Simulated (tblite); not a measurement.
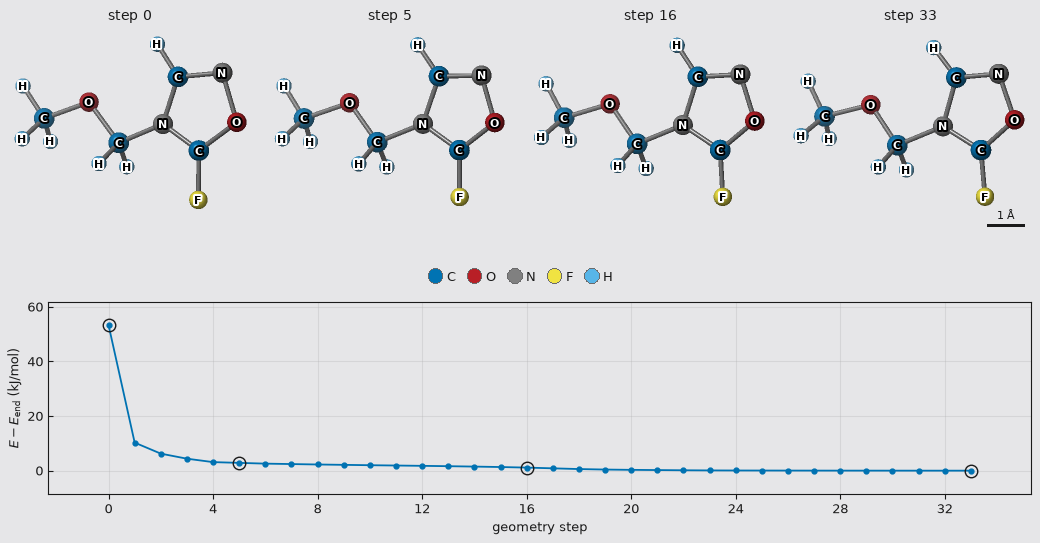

Frames of a relaxation of C4H6FN2O2 (charge +1), marked on the history of the run. A ball-and-stick model, seen at a tilt.

Level of theory: GFN2-xTB geometry optimisation, gas phase in tblite. 

**What happens along the run?**

The energy falls by 53.3 kJ/mol in 33 geometry steps. The atom that moves furthest after the best rigid fit is the F atom (0.22 Å). By element the largest moves are F 0.22 Å, H 0.20 Å, N 0.11 Å, O 0.09 Å, C 0.08 Å. Among the contacts that change: N–O 1.427 → 1.352 Å, C–O 1.365 → 1.297 Å, C–F 1.346 → 1.279 Å, C–O 1.441 → 1.378 Å. Bond angles that change, for instance: N–C–H 120.8° → 126.0°, C–N–C 125.5° → 130.0°, O–C–H 109.5° → 112.6°. From step 0 to 5: the F atom moves most (0.09 Å), energy −50.5 kJ/mol. From step 5 to 16: the F atom moves most (0.09 Å), energy −1.73 kJ/mol. From step 16 to 33: an H atom moves most (0.12 Å), energy −1.13 kJ/mol.

Run time: the GFN2-xTB geometry optimisation behind this (15 atoms in its input) took 0.37 s of wall time on one thread of Intel Xeon Platinum 8259CL, with a peak memory of 0.18 GiB. The host was shared with other jobs.
